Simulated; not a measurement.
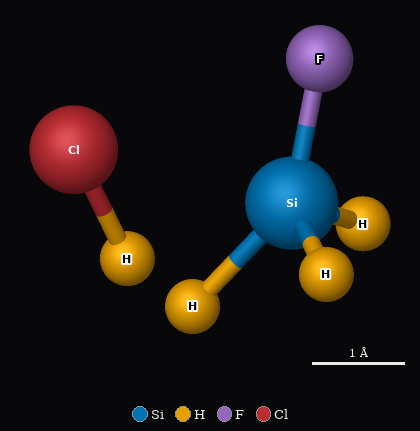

**Figure 1.** The structure as given in the input (ball-and-stick view, seen at a tilt). Bond lengths as drawn: Cl–H 1.57 Å, F–Si 1.62 Å and H–Si 1.47 to 1.68 Å.

**Run report: SiH$_{4}$ClF, molecular dynamics (part 1 of 3)**

- system: SiH$_{4}$ClF
- method: RKS B3LYP/def2-SVP

It belongs to a series of runs on one base structure; here: dynamics from the highest image of the converged band.

Input:
```yaml
crystal:
  periodic: [false, false, false]
  atoms:
    - { symbol: Si, position_ang: [-0.196472, -0.094956, -0.046097] }
    - { symbol: H, position_ang: [0.100531, 0.613801, 1.447032] }
    - { symbol: H, position_ang: [1.239728, -0.47965, -0.0373] }
    - { symbol: H, position_ang: [-0.564918, 1.154446, -0.736171] }
    - { symbol: F, position_ang: [-0.820005, -1.377281, -0.822646] }
    - { symbol: Cl, position_ang: [-2.245575, -0.288531, 1.456473] }
    - { symbol: H, position_ang: [-0.833188, 0.366173, 1.68461] }
basis:
  gaussian: { orbitals: def2-SVP }
hamiltonian:
  xc: b3lyp
md:
  timestep: 0.5
  n_steps: 200
  ensemble: nve
  temperature: 300.0
  initial_velocities: maxwell_boltzmann
  seed: 11568
```

Hardware: 1 thread of Arm Neoverse V2, 24 GiB of memory available, shared host.

Launched with:
```bash
dft run input.yaml --threads 1 --pin off --max-ram 2048MiB --backend cpu --events-out ev --progress --plain --runs-dir out
```

What the program printed:
```
Engine: dft, aarch64-unknown-linux-gnu
Functional definition: B3LYP
  parameter a0 = 0.2
  parameter ax = 0.72
  parameter ac = 0.81
  exchange = (1 - a0 - ax)*slater_x + ax*b88_x + a0*exact_x
  correlation = (1 - ac)*vwn_rpa_c + ac*lyp_c
701 factors; integrals over basis functions are off by at most 4.8e-4 eV
mean field evaluation 1: about -23172.7405 eV, gradient 3.1e1 eV
mean field evaluation 2: about -23169.9256 eV, gradient 5.4e1 eV
mean field evaluation 4: about -23174.3357 eV, gradient 1.4e0 eV
mean field evaluation 8: about -23174.3409 eV, gradient 8.2e-3 eV
mean field -23174.34090248 eV, -851.6413200337 hartree, gradient 7.8e-6 eV, S^2 0.000000; 0 other end points of the search recorded, 0 dependent functions left out
the calculation of the forces begins
reference -23174.34111534 eV, -851.6413278561 hartree; 22, 22 occupied and 48, 48 virtual orbitals, 701 factors
md step     0: t =     0.00 fs  T =   300.0 K  F+E_penalty+E_count = -23174.34090248 eV  E_kin = 0.193890 eV  conserved = -23174.14701248 eV  (23 SCF iters)
these checks for a lower state are left out or cut short: starts, cluster_reference, orbital_swaps, neighbouring_geometries, increment
701 factors; integrals over basis functions are off by at most 4.7e-4 eV
mean field evaluation 16: about -23174.3401 eV, gradient 5.8e-3 eV
mean field -23174.33994170 eV, -851.6412847257 hartree, gradient 4.1e-5 eV, S^2 0.000000; 0 other end points of the search recorded, 0 dependent functions left out
the calculation of the forces begins
reference -23174.34015472 eV, -851.6412925542 hartree; 22, 22 occupied and 48, 48 virtual orbitals, 701 factors
md step     1: t =     0.50 fs  T =   298.6 K  F+E_penalty+E_count = -23174.33994170 eV  E_kin = 0.192964 eV  conserved = -23174.14697803 eV  (23 SCF iters)
[... from here on the SCF iterations and repeated set-up lines of each step are left out, up to the last step ...]
md step     2: t =     1.00 fs  T =   293.8 K  F+E_penalty+E_count = -23174.33682003 eV  E_kin = 0.189895 eV  conserved = -23174.14692552 eV  (24 SCF iters)
md step     3: t =     1.50 fs  T =   286.9 K  F+E_penalty+E_count = -23174.33228980 eV  E_kin = 0.185430 eV  conserved = -23174.14685977 eV  (24 SCF iters)
md step     4: t =     2.00 fs  T =   279.3 K  F+E_penalty+E_count = -23174.32732934 eV  E_kin = 0.180542 eV  conserved = -23174.14678746 eV  (24 SCF iters)
md step     5: t =     2.50 fs  T =   272.8 K  F+E_penalty+E_count = -23174.32303981 eV  E_kin = 0.176323 eV  conserved = -23174.14671662 eV  (23 SCF iters)
md step     6: t =     3.00 fs  T =   269.0 K  F+E_penalty+E_count = -23174.32052271 eV  E_kin = 0.173867 eV  conserved = -23174.14665564 eV  (23 SCF iters)
md step     7: t =     3.50 fs  T =   269.4 K  F+E_penalty+E_count = -23174.32074901 eV  E_kin = 0.174135 eV  conserved = -23174.14661376 eV  (24 SCF iters)
md step     8: t =     4.00 fs  T =   275.1 K  F+E_penalty+E_count = -23174.32442589 eV  E_kin = 0.177827 eV  conserved = -23174.14659907 eV  (24 SCF iters)
md step     9: t =     4.50 fs  T =   286.6 K  F+E_penalty+E_count = -23174.33187471 eV  E_kin = 0.185255 eV  conserved = -23174.14661938 eV  (24 SCF iters)
md step    10: t =     5.00 fs  T =   303.6 K  F+E_penalty+E_count = -23174.34292031 eV  E_kin = 0.196239 eV  conserved = -23174.14668144 eV  (23 SCF iters)
md step    11: t =     5.50 fs  T =   324.9 K  F+E_penalty+E_count = -23174.35680178 eV  E_kin = 0.210012 eV  conserved = -23174.14678938 eV  (23 SCF iters)
md step    12: t =     6.00 fs  T =   348.4 K  F+E_penalty+E_count = -23174.37212794 eV  E_kin = 0.225186 eV  conserved = -23174.14694165 eV  (23 SCF iters)
md step    13: t =     6.50 fs  T =   371.0 K  F+E_penalty+E_count = -23174.38693058 eV  E_kin = 0.239806 eV  conserved = -23174.14712409 eV  (22 SCF iters)
md step    14: t =     7.00 fs  T =   389.3 K  F+E_penalty+E_count = -23174.39891031 eV  E_kin = 0.251609 eV  conserved = -23174.14730170 eV  (23 SCF iters)
md step    15: t =     7.50 fs  T =   400.1 K  F+E_penalty+E_count = -23174.40598498 eV  E_kin = 0.258570 eV  conserved = -23174.14741493 eV  (23 SCF iters)
md step    16: t =     8.00 fs  T =   402.0 K  F+E_penalty+E_count = -23174.40717729 eV  E_kin = 0.259788 eV  conserved = -23174.14738953 eV  (23 SCF iters)
md step    17: t =     8.50 fs  T =   396.9 K  F+E_penalty+E_count = -23174.40365953 eV  E_kin = 0.256486 eV  conserved = -23174.14717325 eV  (22 SCF iters)
md step    18: t =     9.00 fs  T =   390.9 K  F+E_penalty+E_count = -23174.39941293 eV  E_kin = 0.252624 eV  conserved = -23174.14678936 eV  (22 SCF iters)
md step    19: t =     9.50 fs  T =   393.6 K  F+E_penalty+E_count = -23174.40073712 eV  E_kin = 0.254365 eV  conserved = -23174.14637176 eV  (23 SCF iters)
md step    20: t =    10.00 fs  T =   414.8 K  F+E_penalty+E_count = -23174.41417708 eV  E_kin = 0.268054 eV  conserved = -23174.14612304 eV  (23 SCF iters)
md step    21: t =    10.50 fs  T =   460.0 K  F+E_penalty+E_count = -23174.44351901 eV  E_kin = 0.297320 eV  conserved = -23174.14619883 eV  (22 SCF iters)
md step    22: t =    11.00 fs  T =   527.6 K  F+E_penalty+E_count = -23174.48756984 eV  E_kin = 0.340978 eV  conserved = -23174.14659174 eV  (22 SCF iters)
md step    23: t =    11.50 fs  T =   608.4 K  F+E_penalty+E_count = -23174.54031467 eV  E_kin = 0.393183 eV  conserved = -23174.14713150 eV  (23 SCF iters)
md step    24: t =    12.00 fs  T =   689.8 K  F+E_penalty+E_count = -23174.59344363 eV  E_kin = 0.445843 eV  conserved = -23174.14760052 eV  (23 SCF iters)
md step    25: t =    12.50 fs  T =   760.9 K  F+E_penalty+E_count = -23174.63962789 eV  E_kin = 0.491775 eV  conserved = -23174.14785332 eV  (23 SCF iters)
md step    26: t =    13.00 fs  T =   815.3 K  F+E_penalty+E_count = -23174.67477214 eV  E_kin = 0.526909 eV  conserved = -23174.14786268 eV  (22 SCF iters)
md step    27: t =    13.50 fs  T =   852.3 K  F+E_penalty+E_count = -23174.69853354 eV  E_kin = 0.550848 eV  conserved = -23174.14768598 eV  (24 SCF iters)
md step    28: t =    14.00 fs  T =   875.9 K  F+E_penalty+E_count = -23174.71352600 eV  E_kin = 0.566114 eV  conserved = -23174.14741169 eV  (23 SCF iters)
md step    29: t =    14.50 fs  T =   892.6 K  F+E_penalty+E_count = -23174.72400485 eV  E_kin = 0.576887 eV  conserved = -23174.14711762 eV  (23 SCF iters)
md step    30: t =    15.00 fs  T =   909.5 K  F+E_penalty+E_count = -23174.73464222 eV  E_kin = 0.587784 eV  conserved = -23174.14685824 eV  (22 SCF iters)
md step    31: t =    15.50 fs  T =   932.9 K  F+E_penalty+E_count = -23174.74963136 eV  E_kin = 0.602964 eV  conserved = -23174.14666686 eV  (23 SCF iters)
md step    32: t =    16.00 fs  T =   967.9 K  F+E_penalty+E_count = -23174.77211561 eV  E_kin = 0.625552 eV  conserved = -23174.14656376 eV  (22 SCF iters)
md step    33: t =    16.50 fs  T =  1017.0 K  F+E_penalty+E_count = -23174.80383590 eV  E_kin = 0.657275 eV  conserved = -23174.14656071 eV  (23 SCF iters)
md step    34: t =    17.00 fs  T =  1080.4 K  F+E_penalty+E_count = -23174.84491223 eV  E_kin = 0.698246 eV  conserved = -23174.14666579 eV  (22 SCF iters)
md step    35: t =    17.50 fs  T =  1155.6 K  F+E_penalty+E_count = -23174.89372321 eV  E_kin = 0.746846 eV  conserved = -23174.14687758 eV  (23 SCF iters)
md step    36: t =    18.00 fs  T =  1237.5 K  F+E_penalty+E_count = -23174.94694862 eV  E_kin = 0.799772 eV  conserved = -23174.14717700 eV  (23 SCF iters)
md step    37: t =    18.50 fs  T =  1318.9 K  F+E_penalty+E_count = -23174.99990531 eV  E_kin = 0.852391 eV  conserved = -23174.14751452 eV  (22 SCF iters)
md step    38: t =    19.00 fs  T =  1391.8 K  F+E_penalty+E_count = -23175.04734741 eV  E_kin = 0.899543 eV  conserved = -23174.14780430 eV  (23 SCF iters)
md step    39: t =    19.50 fs  T =  1449.6 K  F+E_penalty+E_count = -23175.08480717 eV  E_kin = 0.936873 eV  conserved = -23174.14793407 eV  (23 SCF iters)
md step    40: t =    20.00 fs  T =  1489.2 K  F+E_penalty+E_count = -23175.11029820 eV  E_kin = 0.962495 eV  conserved = -23174.14780310 eV  (22 SCF iters)
md step    41: t =    20.50 fs  T =  1513.8 K  F+E_penalty+E_count = -23175.12576927 eV  E_kin = 0.978375 eV  conserved = -23174.14739446 eV  (22 SCF iters)
md step    42: t =    21.00 fs  T =  1532.4 K  F+E_penalty+E_count = -23175.13725308 eV  E_kin = 0.990412 eV  conserved = -23174.14684123 eV  (21 SCF iters)
md step    43: t =    21.50 fs  T =  1557.2 K  F+E_penalty+E_count = -23175.15283083 eV  E_kin = 1.006427 eV  conserved = -23174.14640412 eV  (22 SCF iters)
md step    44: t =    22.00 fs  T =  1597.6 K  F+E_penalty+E_count = -23175.17882451 eV  E_kin = 1.032498 eV  conserved = -23174.14632638 eV  (21 SCF iters)
md step    45: t =    22.50 fs  T =  1655.1 K  F+E_penalty+E_count = -23175.21632438 eV  E_kin = 1.069667 eV  conserved = -23174.14665776 eV  (21 SCF iters)
md step    46: t =    23.00 fs  T =  1722.5 K  F+E_penalty+E_count = -23175.26047837 eV  E_kin = 1.113259 eV  conserved = -23174.14721967 eV  (22 SCF iters)
md step    47: t =    23.50 fs  T =  1787.6 K  F+E_penalty+E_count = -23175.30305856 eV  E_kin = 1.155321 eV  conserved = -23174.14773749 eV  (24 SCF iters)
md step    48: t =    24.00 fs  T =  1838.8 K  F+E_penalty+E_count = -23175.33645504 eV  E_kin = 1.188442 eV  conserved = -23174.14801318 eV  (24 SCF iters)
md step    49: t =    24.50 fs  T =  1870.1 K  F+E_penalty+E_count = -23175.35663950 eV  E_kin = 1.208639 eV  conserved = -23174.14800042 eV  (25 SCF iters)
md step    50: t =    25.00 fs  T =  1881.8 K  F+E_penalty+E_count = -23175.36394693 eV  E_kin = 1.216178 eV  conserved = -23174.14776940 eV  (25 SCF iters)
md step    51: t =    25.50 fs  T =  1879.4 K  F+E_penalty+E_count = -23175.36209616 eV  E_kin = 1.214665 eV  conserved = -23174.14743120 eV  (25 SCF iters)
md step    52: t =    26.00 fs  T =  1871.3 K  F+E_penalty+E_count = -23175.35651647 eV  E_kin = 1.209431 eV  conserved = -23174.14708562 eV  (25 SCF iters)
md step    53: t =    26.50 fs  T =  1866.0 K  F+E_penalty+E_count = -23175.35280601 eV  E_kin = 1.206008 eV  conserved = -23174.14679796 eV  (25 SCF iters)
md step    54: t =    27.00 fs  T =  1870.8 K  F+E_penalty+E_count = -23175.35566946 eV  E_kin = 1.209066 eV  conserved = -23174.14660306 eV  (25 SCF iters)
md step    55: t =    27.50 fs  T =  1890.5 K  F+E_penalty+E_count = -23175.36832159 eV  E_kin = 1.221806 eV  conserved = -23174.14651527 eV  (24 SCF iters)
md step    56: t =    28.00 fs  T =  1927.4 K  F+E_penalty+E_count = -23175.39222112 eV  E_kin = 1.245684 eV  conserved = -23174.14653734 eV  (25 SCF iters)
md step    57: t =    28.50 fs  T =  1981.0 K  F+E_penalty+E_count = -23175.42699790 eV  E_kin = 1.280331 eV  conserved = -23174.14666723 eV  (25 SCF iters)
md step    58: t =    29.00 fs  T =  2048.0 K  F+E_penalty+E_count = -23175.47048709 eV  E_kin = 1.323590 eV  conserved = -23174.14689695 eV  (25 SCF iters)
md step    59: t =    29.50 fs  T =  2122.3 K  F+E_penalty+E_count = -23175.51887374 eV  E_kin = 1.371665 eV  conserved = -23174.14720914 eV  (24 SCF iters)
md step    60: t =    30.00 fs  T =  2196.3 K  F+E_penalty+E_count = -23175.56701918 eV  E_kin = 1.419453 eV  conserved = -23174.14756584 eV  (29 SCF iters)
md step    61: t =    30.50 fs  T =  2260.9 K  F+E_penalty+E_count = -23175.60911495 eV  E_kin = 1.461217 eV  conserved = -23174.14789786 eV  (28 SCF iters)
md step    62: t =    31.00 fs  T =  2308.1 K  F+E_penalty+E_count = -23175.63980448 eV  E_kin = 1.491702 eV  conserved = -23174.14810296 eV  (27 SCF iters)
md step    63: t =    31.50 fs  T =  2332.8 K  F+E_penalty+E_count = -23175.65576580 eV  E_kin = 1.507697 eV  conserved = -23174.14806880 eV  (27 SCF iters)
md step    64: t =    32.00 fs  T =  2335.8 K  F+E_penalty+E_count = -23175.65737364 eV  E_kin = 1.509638 eV  conserved = -23174.14773525 eV  (27 SCF iters)
md step    65: t =    32.50 fs  T =  2324.6 K  F+E_penalty+E_count = -23175.64953581 eV  E_kin = 1.502370 eV  conserved = -23174.14716605 eV  (28 SCF iters)
md step    66: t =    33.00 fs  T =  2311.7 K  F+E_penalty+E_count = -23175.64063291 eV  E_kin = 1.494050 eV  conserved = -23174.14658296 eV  (27 SCF iters)
md step    67: t =    33.50 fs  T =  2310.0 K  F+E_penalty+E_count = -23175.63920540 eV  E_kin = 1.492927 eV  conserved = -23174.14627864 eV  (28 SCF iters)
md step    68: t =    34.00 fs  T =  2326.0 K  F+E_penalty+E_count = -23175.64973829 eV  E_kin = 1.503322 eV  conserved = -23174.14641587 eV  (26 SCF iters)
md step    69: t =    34.50 fs  T =  2357.0 K  F+E_penalty+E_count = -23175.67024890 eV  E_kin = 1.523329 eV  conserved = -23174.14691955 eV  (28 SCF iters)
md step    70: t =    35.00 fs  T =  2391.9 K  F+E_penalty+E_count = -23175.69338994 eV  E_kin = 1.545866 eV  conserved = -23174.14752386 eV  (27 SCF iters)
md step    71: t =    35.50 fs  T =  2417.3 K  F+E_penalty+E_count = -23175.71029048 eV  E_kin = 1.562325 eV  conserved = -23174.14796563 eV  (28 SCF iters)
md step    72: t =    36.00 fs  T =  2423.6 K  F+E_penalty+E_count = -23175.71448007 eV  E_kin = 1.566372 eV  conserved = -23174.14810797 eV  (28 SCF iters)
md step    73: t =    36.50 fs  T =  2407.5 K  F+E_penalty+E_count = -23175.70391243 eV  E_kin = 1.555936 eV  conserved = -23174.14797642 eV  (28 SCF iters)
md step    74: t =    37.00 fs  T =  2372.1 K  F+E_penalty+E_count = -23175.68073819 eV  E_kin = 1.533067 eV  conserved = -23174.14767138 eV  (28 SCF iters)
md step    75: t =    37.50 fs  T =  2324.8 K  F+E_penalty+E_count = -23175.64983548 eV  E_kin = 1.502530 eV  conserved = -23174.14730524 eV  (28 SCF iters)
md step    76: t =    38.00 fs  T =  2274.7 K  F+E_penalty+E_count = -23175.61710739 eV  E_kin = 1.470146 eV  conserved = -23174.14696145 eV  (28 SCF iters)
md step    77: t =    38.50 fs  T =  2230.3 K  F+E_penalty+E_count = -23175.58815071 eV  E_kin = 1.441461 eV  conserved = -23174.14668997 eV  (24 SCF iters)
md step    78: t =    39.00 fs  T =  2198.5 K  F+E_penalty+E_count = -23175.56741875 eV  E_kin = 1.420903 eV  conserved = -23174.14651601 eV  (29 SCF iters)
md step    79: t =    39.50 fs  T =  2183.7 K  F+E_penalty+E_count = -23175.55777393 eV  E_kin = 1.411323 eV  conserved = -23174.14645090 eV  (28 SCF iters)
md step    80: t =    40.00 fs  T =  2187.5 K  F+E_penalty+E_count = -23175.56027643 eV  E_kin = 1.413777 eV  conserved = -23174.14649938 eV  (29 SCF iters)
md step    81: t =    40.50 fs  T =  2208.6 K  F+E_penalty+E_count = -23175.57410191 eV  E_kin = 1.427441 eV  conserved = -23174.14666123 eV  (28 SCF iters)
md step    82: t =    41.00 fs  T =  2243.0 K  F+E_penalty+E_count = -23175.59656041 eV  E_kin = 1.449637 eV  conserved = -23174.14692378 eV  (29 SCF iters)
md step    83: t =    41.50 fs  T =  2283.8 K  F+E_penalty+E_count = -23175.62329933 eV  E_kin = 1.476033 eV  conserved = -23174.14726656 eV  (28 SCF iters)
md step    84: t =    42.00 fs  T =  2322.7 K  F+E_penalty+E_count = -23175.64877583 eV  E_kin = 1.501148 eV  conserved = -23174.14762807 eV  (28 SCF iters)
md step    85: t =    42.50 fs  T =  2350.8 K  F+E_penalty+E_count = -23175.66723602 eV  E_kin = 1.519324 eV  conserved = -23174.14791245 eV  (28 SCF iters)
md step    86: t =    43.00 fs  T =  2361.5 K  F+E_penalty+E_count = -23175.67422393 eV  E_kin = 1.526225 eV  conserved = -23174.14799940 eV  (29 SCF iters)
md step    87: t =    43.50 fs  T =  2352.8 K  F+E_penalty+E_count = -23175.66840465 eV  E_kin = 1.520614 eV  conserved = -23174.14779114 eV  (27 SCF iters)
md step    88: t =    44.00 fs  T =  2329.7 K  F+E_penalty+E_count = -23175.65295330 eV  E_kin = 1.505659 eV  conserved = -23174.14729471 eV  (28 SCF iters)
md step    89: t =    44.50 fs  T =  2303.4 K  F+E_penalty+E_count = -23175.63533965 eV  E_kin = 1.488660 eV  conserved = -23174.14667950 eV  (28 SCF iters)
md step    90: t =    45.00 fs  T =  2287.6 K  F+E_penalty+E_count = -23175.62472111 eV  E_kin = 1.478485 eV  conserved = -23174.14623612 eV  (27 SCF iters)
```

Cost: the B3LYP/def2-SVP dynamics run behind this (7 atoms in its input) took 5.3 min (wall time) on one thread of Arm Neoverse V2. The machine was shared, and the program was a development build.
